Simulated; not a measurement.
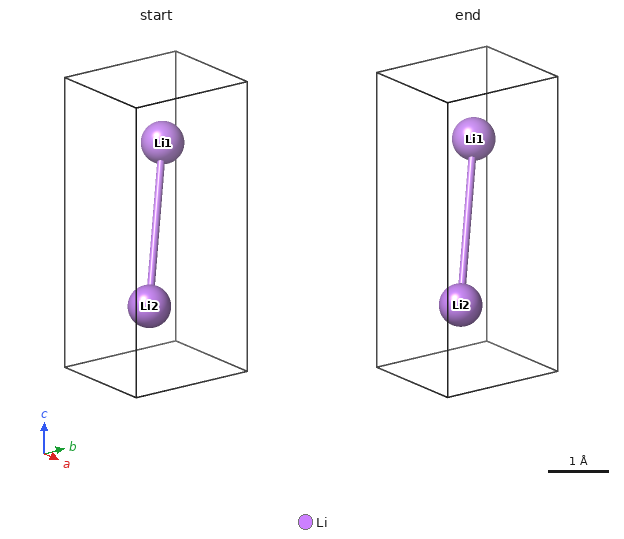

The structure of a crystal of Li (built on the hcp type) before (left) and after (right) a relaxation, at one scale.

A ball-and-stick model of the cell of the calculation, seen slightly off an axis.

The calculation used DFT r2SCAN, scalar-relativistic, plane waves, PAW.

Input file:
```yaml
crystal:
  lattice:
    - [3.0811964745, 0.0, 0.0]
    - [-1.5405982373, 2.6683944209, 0.0]
    - [0.0, 0.0, 4.9306147689]
  atoms:
    - { symbol: Li, position: [0.3333333333, 0.6666666667, 0.75] }
    - { symbol: Li, position: [0.6666666667, 0.3333333333, 0.25] }
basis:
  ecutwfc: 600
  ecutrho_ratio: 5
kpoints:
  mp_grid: { grid: [16, 16, 8] }
hamiltonian:
  xc: r2scan
scf:
  occupations: { method: gaussian, width: 0.05 }
output:
  forces: true
  stress: true
  eigenvalues: true
relax:
  f_tol: 0.02
  max_steps: 40
  cell: { stress_tol: 0.2, fix: [volume] }
```

Question: Summarise the run.

Answer: The atoms keep their places relative to the cell (all moves are under 0.005 Å). The drawn cell changes at constant volume: a = b 3.081 → 3.055 Å (−0.9 %), c 4.931 → 5.016 Å (+1.7 %). Near-neighbour distances that change, for instance: Li1–Li1 3.081 → 3.055 Å, Li1–Li2 3.040 → 3.066 Å. The space group stays P6_3/mmc (No. 194). Over 3 accepted moves (4 points after the start) the energy falls by 0.9 meV per atom. All forces vanish by symmetry, so only the cell relaxes. The pressure goes from 0.47 to 0.47 GPa. At 1 point the geometry stayed and the basis and grid were re-selected for the new cell (energy shift of less than 0.05 meV per atom at most each time). The run took about 14 core-seconds on a shared host.
